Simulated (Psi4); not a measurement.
# Run report: Si4H10 (charge +1), single-point calculation

- system: Si4H10, charge +1, multiplicity 2
- method: TPSS/6-31G*, UKS (Psi4 1.11)

The geometry is that of the parent species in another charge or spin state. The geometry comes from this level: PBE0-D4/def2-TZVP.

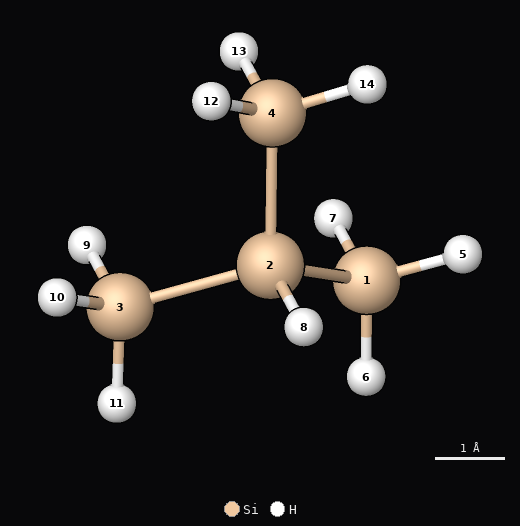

Figure 1. The structure (ball-and-stick view, seen at a tilt; atoms are numbered from 1 in the order of the input).

Key numbers

```tsv
quantity	value
outcome	converged
total energy	−1163.654245 hartree
basis functions	92
⟨S²⟩	0.754
hardware	1 thread of Intel Xeon (Granite Rapids), 32 GiB of memory available, shared host
wall time	4.1 min
peak memory	1.4 GiB
```

Input file (job.inp)
```
memory 2200 MB

molecule {
  1 2
  Si    -1.586600     0.449770    -1.468220
  Si    -0.437700    -0.033320     0.509060
  Si     1.124000     1.651140     0.941090
  Si     0.660040    -2.085920     0.297480
  H     -2.588800    -0.607930    -1.768740
  H     -2.287510     1.758070    -1.365710
  H     -0.615640     0.517850    -2.593590
  H     -1.409520    -0.107160     1.639330
  H      2.091010     1.722300    -0.187470
  H      1.875310     1.366450     2.193260
  H      0.452630     2.971990     1.075490
  H      1.404530    -2.417500     1.542160
  H      1.628750    -2.008150    -0.829180
  H     -0.310500    -3.177580     0.015050
  units angstrom
  symmetry c1
}

set globals {
  basis                6-31G*
  reference            uks
  puream               true
  e_convergence        1e-09
  d_convergence        1e-08
  scf_type             pk
  dft_radial_points    99
  dft_spherical_points 590
  maxiter              100
}

E, wfn = energy("tpss", return_wfn=True)
```

Run as:
```bash
psi4 -n 1 job.inp job.out
```

The program's output
```
Psi4 1.11 release

   => Loading Basis Set <=

    Name: 6-31G*
    Role: ORBITAL
    Keyword: BASIS

         ---------------------------------------------------------
                                   SCF
                              UKS Reference
                        1 Threads,   2098 MiB Core
         ---------------------------------------------------------

  ==> Geometry <==

    Molecular point group: c1
    Full point group: C1

    Geometry (in Angstrom), charge = 1, multiplicity = 2:

       Center              X                  Y                   Z               Mass
    ------------   -----------------  -----------------  -----------------  -----------------
         SI          -1.533482440283     0.453822380837    -1.529993067554    27.976926534650
         SI          -0.384582440283    -0.029267619163     0.447286932446    27.976926534650
         SI           1.177117559717     1.655192380837     0.879316932446    27.976926534650
         SI           0.713157559717    -2.081867619163     0.235706932446    27.976926534650
         H           -2.535682440283    -0.603877619163    -1.830513067554     1.007825032230
         H           -2.234392440283     1.762122380837    -1.427483067554     1.007825032230
         H           -0.562522440283     0.521902380837    -2.655363067554     1.007825032230
         H           -1.356402440283    -0.103107619163     1.577556932446     1.007825032230
         H            2.144127559717     1.726352380837    -0.249243067554     1.007825032230
         H            1.928427559717     1.370502380837     2.131486932446     1.007825032230
         H            0.505747559717     2.976042380837     1.013716932446     1.007825032230
         H            1.457647559717    -2.413447619163     1.480386932446     1.007825032230
         H            1.681867559717    -2.004097619163    -0.890953067554     1.007825032230
         H           -0.257382440283    -3.173527619163    -0.046723067554     1.007825032230

  Running in c1 symmetry.

  Rotational constants: A =      0.06296  B =      0.06295  C =      0.03484 [cm^-1]
  Rotational constants: A =   1887.35063  B =   1887.27211  C =   1044.61722 [MHz]
  Nuclear repulsion =  328.836297667382325

  Charge       = 1
  Multiplicity = 2
  Electrons    = 65
  Nalpha       = 33
  Nbeta        = 32

  ==> Algorithm <==

  SCF Algorithm Type is PK.
  DIIS enabled.
  MOM disabled.
  Fractional occupation disabled.
  Guess Type is SAD.
  Energy threshold   = 1.00e-09
  Density threshold  = 1.00e-08
  Integral threshold = 1.00e-12

  ==> Primary Basis <==

  Basis Set: 6-31G*
    Blend: 6-31G*
    Number of shells: 52
    Number of basis functions: 92
    Number of Cartesian functions: 96
    Spherical Harmonics?: true
    Max angular momentum: 2

  ==> DFT Potential <==

   => LibXC <=

    Version 7.1.2

   => Composite Functional: TPSS <=

    TPSS Meta-GGA XC Functional

    Deriv               =              1
    GGA                 =           TRUE
    Meta                =           TRUE

    Exchange Hybrid     =          FALSE
    MP2 Hybrid          =          FALSE

   => Exchange Functionals <=

    1.0000   XC_MGGA_X_TPSS

   => Correlation Functionals <=

    1.0000   XC_MGGA_C_TPSS

   => LibXC Density Thresholds  <==

    XC_MGGA_C_TPSS:  1.00E-15
    XC_MGGA_X_TPSS:  1.00E-15

   => Molecular Quadrature <=

    Radial Scheme          =       TREUTLER
    Pruning Scheme         =           NONE
    Nuclear Scheme         =       TREUTLER

    Blocking Scheme        =         OCTREE
    BS radius alpha        =              1
    Pruning alpha          =              1
    Radial Points          =             99
    Spherical Points       =            590
    Total Points           =         768639
    Total Blocks           =           5354
    Max Points             =            256
    Max Functions          =             89
    Weights Tolerance      =       1.00E-15

  ==> Integral Setup <==

  Using in-core PK algorithm.
   Calculation information:
      Number of atoms:                  14
      Number of AO shells:              52
      Number of primitives:            148
      Number of atomic orbitals:        96
      Number of basis functions:        92

      Integral cutoff                 1.00e-12
      Number of threads:                 1

  Performing in-core PK
  Using 18305562 doubles for integral storage.
  We computed 768521 shell quartets total.
  Whereas there are 950131 unique shell quartets.

  ==> DiskJK: Disk-Based J/K Matrices <==

    J tasked:                  Yes
    K tasked:                   No
    wK tasked:                  No
    Memory [MiB]:              546
    Schwarz Cutoff:          1E-12

  Cached 25.0% of DFT collocation blocks in 0.948 [GiB].

  Minimum eigenvalue in the overlap matrix is 4.5883137122E-03.
  Reciprocal condition number of the overlap matrix is 9.6757306947E-04.
    Using symmetric orthogonalization.

  ==> Pre-Iterations <==

  SCF Guess: Superposition of Atomic Densities via on-the-fly atomic UHF (no occupation information).

   -------------------------
    Irrep   Nso     Nmo
   -------------------------
     A         92      92
   -------------------------
    Total      92      92
   -------------------------

  ==> Iterations <==

                        Total Energy        Delta E     RMS |[F,P]|

   @UKS iter SAD: -1163.34554668335159   -1.16335e+03   0.00000e+00
   @UKS iter   1: -1163.60554100736886   -2.59994e-01   2.50148e-03 ADIIS/DIIS
   @UKS iter   2: -1163.59864312857690    6.89788e-03   2.52165e-03 ADIIS/DIIS
   @UKS iter   3: -1163.63334514036387   -3.47020e-02   1.49357e-03 ADIIS/DIIS
   @UKS iter   4: -1163.64515036051353   -1.18052e-02   9.51538e-04 ADIIS/DIIS
   @UKS iter   5: -1163.64744930455731   -2.29894e-03   8.16194e-04 ADIIS/DIIS
   @UKS iter   6: -1163.64767972449022   -2.30420e-04   8.07025e-04 ADIIS/DIIS
   @UKS iter   7: -1163.64909275853120   -1.41303e-03   7.04902e-04 ADIIS/DIIS
   @UKS iter   8: -1163.64968075616252   -5.87998e-04   6.61761e-04 ADIIS/DIIS
   @UKS iter   9: -1163.64962414939532    5.66068e-05   6.65487e-04 ADIIS/DIIS
[... 25 lines of further cycles ...]
   @UKS iter  35: -1163.65415078850310   -1.75394e-03   9.61925e-05 DIIS
   @UKS iter  36: -1163.65417394931774   -2.31608e-05   8.32591e-05 DIIS
   @UKS iter  37: -1163.65424307619332   -6.91269e-05   1.44703e-05 DIIS
   @UKS iter  38: -1163.65424462737747   -1.55118e-06   7.81676e-06 DIIS
   @UKS iter  39: -1163.65424514249457   -5.15117e-07   3.50233e-06 DIIS
   @UKS iter  40: -1163.65424526487823   -1.22384e-07   7.88234e-07 DIIS
   @UKS iter  41: -1163.65424527124173   -6.36351e-09   1.49625e-07 DIIS
   @UKS iter  42: -1163.65424527125288   -1.11413e-11   1.52705e-07 DIIS
   @UKS iter  43: -1163.65424527140431   -1.51431e-10   9.14992e-08 DIIS
   @UKS iter  44: -1163.65424527148980   -8.54925e-11   4.87774e-09 DIIS
  Energy and wave function converged.

  ==> Post-Iterations <==

   Electrons on quadrature grid:
      Nalpha   =   33.0000018813 ; deviation = 1.881e-06
      Nbeta    =   32.0000019765 ; deviation = 1.976e-06
      Ntotal   =   65.0000038578 ; deviation = 3.858e-06

   @Spin Contamination Metric:   3.994483821E-03
   @S^2 Expected:                7.500000000E-01
   @S^2 Observed:                7.539944838E-01
   @S   Expected:                5.000000000E-01
   @S   Observed:                5.000000000E-01

    Orbital Energies [Eh]
    ---------------------

    Alpha Occupied:

       1A    -65.879055     2A    -65.876812     3A    -65.844621
       4A    -65.844613     5A     -5.321302     6A     -5.318553
       7A     -5.287246     8A     -5.287230     9A     -3.700678
      10A     -3.697347    11A     -3.693228    12A     -3.693007
      13A     -3.690416    14A     -3.690353    15A     -3.663520
      16A     -3.663512    17A     -3.660299    18A     -3.660297
      19A     -3.659897    20A     -3.659890    21A     -0.747805
      22A     -0.687256    23A     -0.670417    24A     -0.618459
      25A     -0.525886    26A     -0.518215    27A     -0.506307
      28A     -0.497253    29A     -0.495219    30A     -0.484924
      31A     -0.480457    32A     -0.469646    33A     -0.448396

    Alpha Virtual:

      34A     -0.209622    35A     -0.205592    36A     -0.198427
      37A     -0.176342    38A     -0.168072    39A     -0.162986
      40A     -0.108383    41A     -0.098178    42A     -0.082781
      43A     -0.074436    44A     -0.061526    45A     -0.052327
      46A     -0.051570    47A      0.003733    48A      0.013475
      49A      0.014420    50A      0.043981    51A      0.054747
      52A      0.058375    53A      0.078700    54A      0.084437
      55A      0.090928    56A      0.109555    57A      0.110989
      58A      0.115784    59A      0.123209    60A      0.245878
      61A      0.254451    62A      0.271441    63A      0.278798
      64A      0.314258    65A      0.355208    66A      0.375626
      67A      0.387244    68A      0.416587    69A      0.425524
      70A      0.445102    71A      0.484388    72A      0.484780
      73A      0.491652    74A      0.502443    75A      0.513542
      76A      0.514510    77A      0.529035    78A      0.548546
      79A      0.552405    80A      0.586470    81A      0.705030
      82A      0.717253    83A      0.899243    84A      0.943855
      85A      0.959932    86A      0.984461    87A      0.990568
      88A      1.003901    89A      1.024726    90A      1.031335
      91A      1.043925    92A      1.046102

    Beta Occupied:

       1A    -65.877670     2A    -65.875709     3A    -65.844316
       4A    -65.844307     5A     -5.319836     6A     -5.317333
       7A     -5.286934     8A     -5.286917     9A     -3.696126
      10A     -3.693743    11A     -3.692579    12A     -3.692232
      13A     -3.689843    14A     -3.689689    15A     -3.662479
      16A     -3.662469    17A     -3.660241    18A     -3.660237
      19A     -3.659720    20A     -3.659713    21A     -0.732243
      22A     -0.677320    23A     -0.665734    24A     -0.611584
      25A     -0.519794    26A     -0.511638    27A     -0.498514
      28A     -0.494101    29A     -0.487149    30A     -0.483378
      31A     -0.472726    32A     -0.441572

    Beta Virtual:

      33A     -0.441281    34A     -0.201329    35A     -0.197224
      36A     -0.190292    37A     -0.168495    38A     -0.161905
      39A     -0.160383    40A     -0.100687    41A     -0.095491
      42A     -0.076979    43A     -0.069349    44A     -0.054414
      45A     -0.050058    46A     -0.049193    47A      0.010713
      48A      0.017023    49A      0.018645    50A      0.046257
      51A      0.058010    52A      0.062096    53A      0.081615
      54A      0.085957    55A      0.093552    56A      0.112649
      57A      0.118738    58A      0.123498    59A      0.125769
      60A      0.259230    61A      0.261366    62A      0.281046
      63A      0.282189    64A      0.319250    65A      0.363173
      66A      0.388815    67A      0.394570    68A      0.426492
      69A      0.431065    70A      0.451734    71A      0.488292
      72A      0.489111    73A      0.497607    74A      0.504866
      75A      0.515842    76A      0.517047    77A      0.530874
      78A      0.554523    79A      0.562539    80A      0.594968
      81A      0.715507    82A      0.725368    83A      0.905738
      84A      0.958313    85A      0.967710    86A      0.995113
      87A      1.001511    88A      1.007834    89A      1.034953
      90A      1.036423    91A      1.050518    92A      1.051176

    Final Occupation by Irrep:
              A
    DOCC [    32 ]
    SOCC [     1 ]
    NA   [    33 ]
    NB   [    32 ]

  @UKS Final Energy: -1163.65424527148980

   => Energetics <=

    Nuclear Repulsion Energy =            328.8362976673823255
    One-Electron Energy =               -2254.2419161114712551
    Two-Electron Energy =                 848.9625423356974352
    DFT Exchange-Correlation Energy =     -87.2111691630982477
    Empirical Dispersion Energy =           0.0000000000000000
    VV10 Nonlocal Energy =                  0.0000000000000000
    Total Energy =                      -1163.6542452714897991

  UHF NO Occupations:
  HONO-2 :   31  A 1.9996736
  HONO-1 :   32  A 1.9989767
  HONO-0 :   33  A 1.0000000
  LUNO+0 :   34  A 0.0010233
  LUNO+1 :   35  A 0.0003264
  LUNO+2 :   36  A 0.0002791
  LUNO+3 :   37  A 0.0001260

Computation Completed

Properties will be evaluated at   0.000000,   0.000000,   0.000000 [a0]

Properties computed using the SCF density matrix

 Multipole Moments:

 ------------------------------------------------------------------------------------
     Multipole            Electronic (a.u.)      Nuclear  (a.u.)        Total (a.u.)
 ------------------------------------------------------------------------------------

 L = 1.  Multiply by 2.5417464519 to convert [e a0] to [Debye]
 Dipole X            :         -0.6469419            0.7225915            0.0756495
 Dipole Y            :          0.1671062            0.0551368            0.2222430
 Dipole Z            :          1.0625810           -0.8403281            0.2222529
 Magnitude           :                                                    0.3232818

 ------------------------------------------------------------------------------------

	total time  =        246 seconds =       4.10 minutes

    Psi4 run time: 0:04:06.27
```
